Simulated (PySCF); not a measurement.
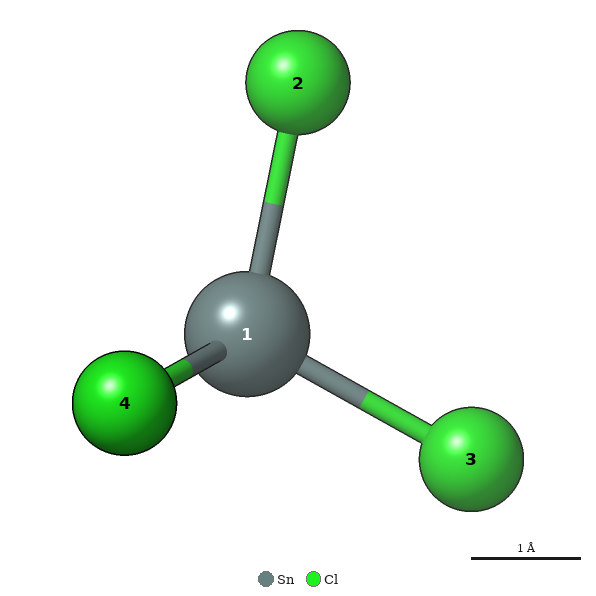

Orthographic view with a scale bar. Charge 0, doublet. The geometry was computed by an optimisation with PBE0/def2-SVP with core potentials.

Give an XYZ file in the frame of the picture: x to the right, y up, z towards the viewer, origin at the mean of the atomic positions.

```xyz
4
SnCl3
Sn  -0.35  -0.13  -0.52
Cl   0.12   2.18  -0.37
Cl   1.71  -1.28  -0.57
Cl  -1.48  -0.77   1.46
```

The calculation behind this (4 atoms in its input) needed 43 s of wall time on 4 threads (processor not recorded).
